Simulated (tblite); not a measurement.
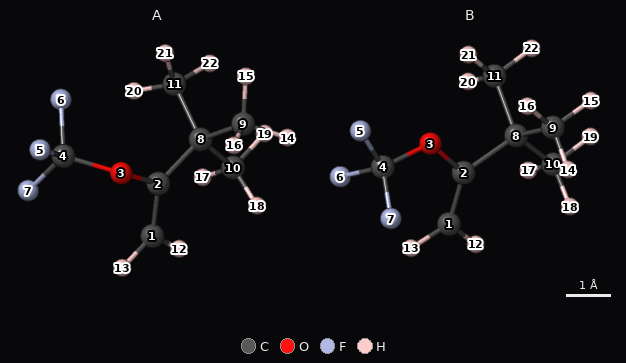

Two geometries of C7H11F3O, drawn at one scale. One is the start of a relaxation, the other its converged end. Style: ball-and-stick. Shown at a tilt.

Theory: GFN2-xTB geometry optimisation, gas phase in tblite. 

Which geometry has the lower energy?

Structure B is the relaxed one. After 210 geometry steps the energy has fallen by 112.5 kJ/mol. The atom that moves furthest after the best rigid fit is F7 (2.06 Å). Largest moves by element: F 2.06 Å, H 1.27 Å, O 0.77 Å, C 0.50 Å. Among the contacts that change: C4–F5 1.411 → 1.333 Å, O3–C4 1.381 → 1.312 Å, C4–F6 1.409 → 1.346 Å, C11–H22 1.126 → 1.087 Å. Bond angles that change, for instance: O3–C2–C8 122.3° → 109.0°, C1–C2–O3 114.7° → 123.3°, C2–C8–C11 115.6° → 108.6°. Groups turn about C2–O3 by about 80°, C8–C9 by about 60°. The run took 2.9 s on 1 thread of Arm Neoverse N1, on a shared host.
